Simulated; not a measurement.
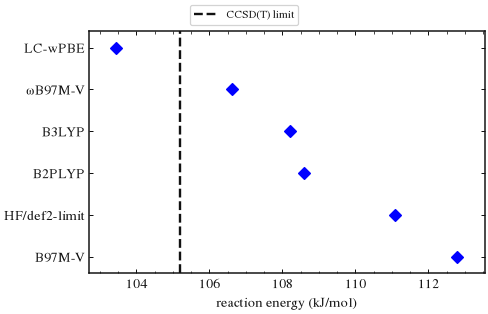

Electronic reaction energy of CH₄ClFSeSi (C[Si](F)(Cl)[SeH]) + CH₄ (C) → C₂H₇FSeSi (C[Si](C)(F)[SeH]) + HCl (Cl) (SMILES in brackets) at several levels (functionals in def2-TZVPP unless a basis is named), isolated molecules at PBE0-D4 triple-zeta geometries, minima by their frequencies, no zero-point or thermal terms. The line is frozen-core CCSD(T) at the basis limit (MP2 extrapolated from triple and quadruple zeta, plus CCSD(T) less MP2 in a smaller set). B2PLYP holds a correlation term that converges slowly with the basis, so part of the distance to the limit is basis error. No dispersion term is added to LC-wPBE, B3LYP and B2PLYP.

### What do zero-point energy and temperature add?

Zero-point change −8.6 kJ/mol; at 298.15 K and 1 bar the CCSD(T) limit plus thermal terms gives an enthalpy of reaction of 97.6 and a free energy of 93.7 kJ/mol (harmonic PBE0-D4 modes, ideal gas).

### Give the values.

| level | kJ/mol | less CCSD(T) limit |
| --- | --- | --- |
| LC-wPBE | 103.5 | −1.7 |
| ωB97M-V | 106.6 | 1.4 |
| B3LYP | 108.2 | 3.0 |
| B2PLYP | 108.6 | 3.4 |
| HF/def2-limit | 111.1 | 5.9 |
| B97M-V | 112.8 | 7.6 |
| CCSD(T) limit | 105.2 | 0.0 |

Caveats: no scalar relativity up to krypton; outer-core shells are correlated without core-valence functions, which makes the correlated values less sure.
